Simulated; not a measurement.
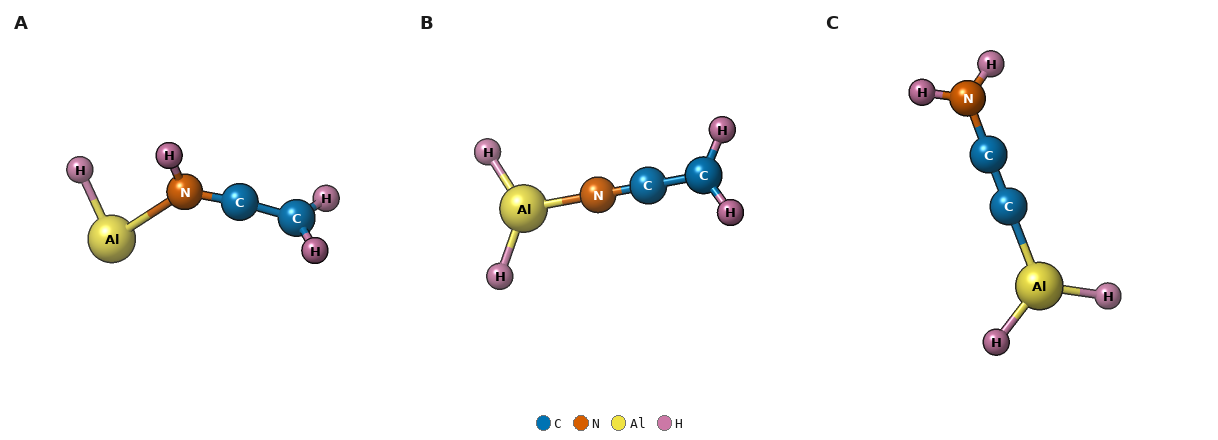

3 stationary structures of one formula. Geometries: PBE0-D4/def2-TZVP. Electronic energies: r2SCAN-D4/def2-TZVPP, without zero-point energy. No frequency run is at hand to confirm each as a minimum. Each is one conformer, not always the lowest.

Rank them by energy, lowest first.

B is lowest; C lies 28.1 kcal/mol above it, A lies 49.4 kcal/mol above it (C1).

Cost: 3 timed runs behind this (r2SCAN-D4/def2-TZVPP; inputs of 8 atoms) needed 3.1 to 3.3 s of wall time each, on 2 threads of Intel Xeon Platinum 8259CL. The hosts were shared, and the program was a development build.
